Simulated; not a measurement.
InHF (SMILES [F][InH]): methods side by side

InHF has 3 atoms, charge 0, and is taken as a doublet. SMILES: `[F][InH]`. Geometry: relaxed at PBE0-D4/def2-TZVP.

| atom | x (Å) | y (Å) | z (Å) |
| --- | --- | --- | --- |
| F | 1.0884 | 0.9895 | 0.6943 |
| In | -0.5225 | 0.3551 | -0.2448 |
| H | -0.5769 | -1.4094 | -0.4628 |

Each level gives the energy change with the F1–In2 bond stretched from 1.970 to 3.939 Å (eV). The values are calculated.

```
          level                   kind  program  value (eV)  less FCI/STO-3G  CPU time (all runs)
     UHF/STO-3G           Hartree–Fock  unnamed        1.96            -0.59                3.5 s
  UBHLYP/STO-3G          global hybrid  unnamed        3.28            +0.73                 12 s
 UB2PLYP/STO-3G          double hybrid  unnamed        3.40            +0.85                 14 s
 RPA@PBE/STO-3G                    RPA  unnamed        2.21            -0.34                 20 s
    UMP2/STO-3G    perturbation theory  unnamed        2.46            -0.09                4.8 s
UBCCD(T)/STO-3G  coupled cluster or CI  unnamed        2.51            -0.04                5.9 s
UCCSD(T)/STO-3G  coupled cluster or CI  unnamed        2.51            -0.04                5.6 s
     FCI/STO-3G     exact in the basis  unnamed        2.55             0.00                7.9 s
```

FCI/STO-3G is exact within its basis and frozen core, so for wave-function methods in that basis the difference is their error; functionals converge differently with the basis, so for them it is only a difference. All-electron rows without a relativistic Hamiltonian named are non-relativistic. The first shape isn't each level's own minimum. The values span 1.96 to 3.40 eV. All rows use very small basis sets, so none should be taken for the real molecule's value. In the correlated wave-function rows the outer d shell of In is correlated, in sets not made for it. In so small a basis fixed costs decide the times, and correlated methods can beat functionals. Times are those of the runs behind each value, whatever else they computed, on shared processors: orders of magnitude only.

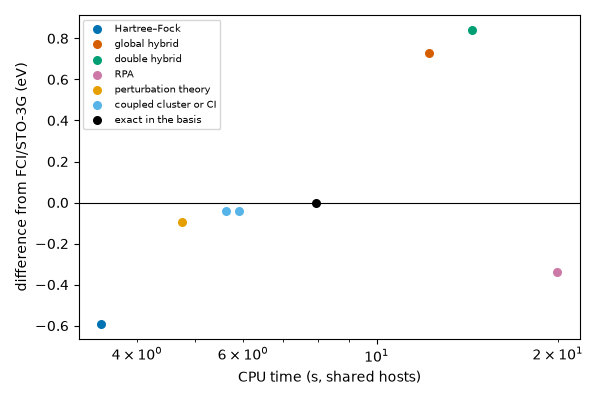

Difference from FCI/STO-3G against processor time, one point a level.

Cost: 16 timed runs behind this (inputs of 3 atoms) took 0.58 to 17 s of wall time each (median 3 s), on one thread of Arm Neoverse V2. Launch command of the longest: `dft run molecule.yaml --threads 1 --pin off --max-ram 2610MiB --events-out events.jsonl --progress --plain --runs-dir runs`. The hosts were shared with other jobs. The program was a development build.
